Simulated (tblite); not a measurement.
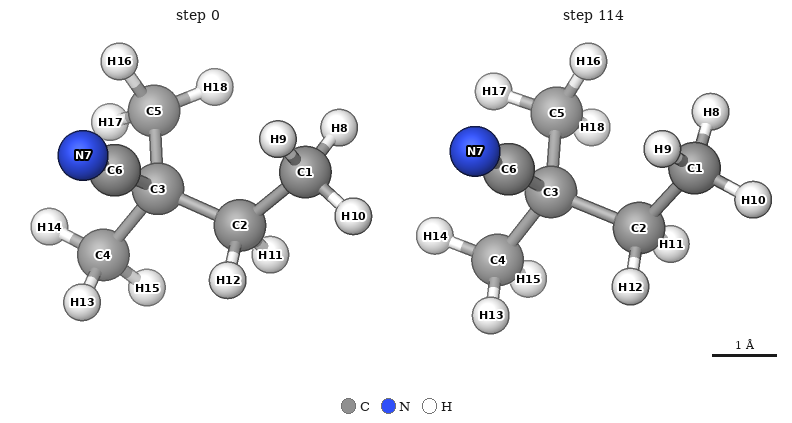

The structure of C₆H₁₁N before (left) and after (right) a relaxation, at one scale.

Style: ball-and-stick. Shown at a tilt.

Computed with GFN2-xTB geometry optimisation, gas phase (tblite 0.8.0). 

> Describe what moved and what it gained.

After 114 geometry steps the energy has fallen by 17.1 kcal/mol. The largest move after the best rigid fit is that of H16, 1.16 Å. By element the largest moves are H 1.16 Å, C 0.20 Å, N 0.13 Å. Near-neighbour distances that change, for instance: C2–C3 1.453 → 1.542 Å, C3–C5 1.479 → 1.534 Å, C2–H12 1.141 → 1.093 Å, C5–H16 1.131 → 1.087 Å. Among the angles between lasting bonds that change: C2–C3–C5 119.2° → 111.9°, C3–C5–H18 116.2° → 109.7°, H16–C5–H17 102.6° → 108.1°. Among other motions, groups turn about C3–C5 by about 55°, C3–C4 by about 20°. The run took 0.63 s on 1 thread of Arm Neoverse V1 (shared host).
